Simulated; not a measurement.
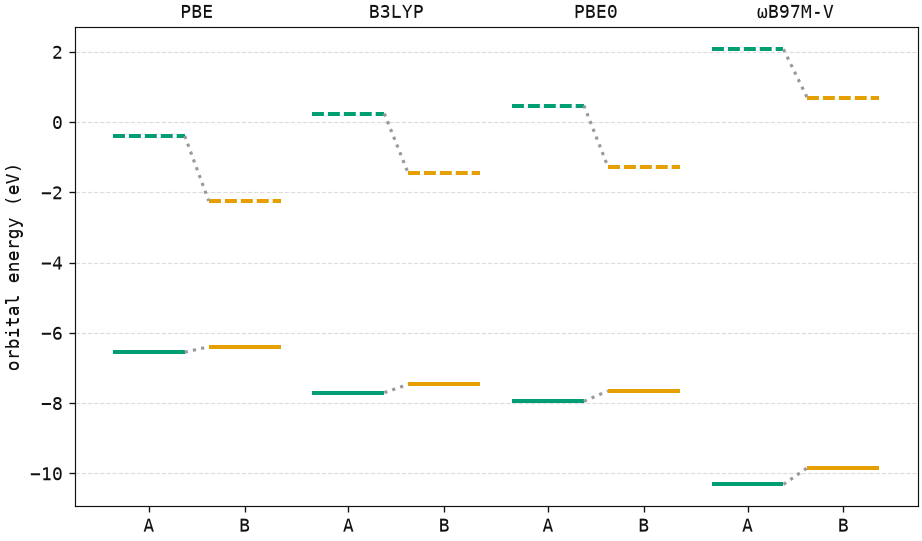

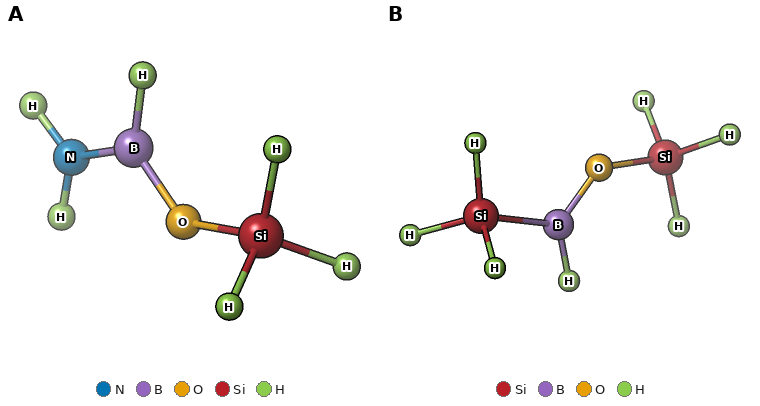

One change: A, BSiNH₆O (SMILES NBO[SiH3]), becomes B, BSi₂H₇O (SMILES [SiH3]BO[SiH3]). NH₂ on B is replaced by SiH₃. HOMO (solid) and LUMO (dashed) computed in def2-TZVPP at PBE0-D4/def2-TZVP geometries, both minima by their frequencies, gas phase. Empty levels above zero depend strongly on the basis.

What does the change do to HOMO and LUMO?

Answer. PBE: the HOMO rises by 0.16 eV, the LUMO falls by 1.85 eV, and the separation goes from 6.16 to 4.15 eV. B3LYP: the HOMO rises by 0.24 eV, the LUMO falls by 1.70 eV, and the separation goes from 7.94 to 6.00 eV. PBE0: the HOMO rises by 0.30 eV, the LUMO falls by 1.74 eV, and the separation goes from 8.42 to 6.39 eV. ωB97M-V: the HOMO rises by 0.48 eV, the LUMO falls by 1.39 eV, and the separation goes from 12.39 to 10.52 eV.

Do the functionals agree on the effect?

Answer. They agree on the direction for both levels; the HOMO shift lies between 0.16 and 0.48 eV and the LUMO shift between −1.85 and −1.39 eV, while the separations themselves differ by up to 6.4 eV between functionals.

Caveats: one conformer of each flexible molecule.
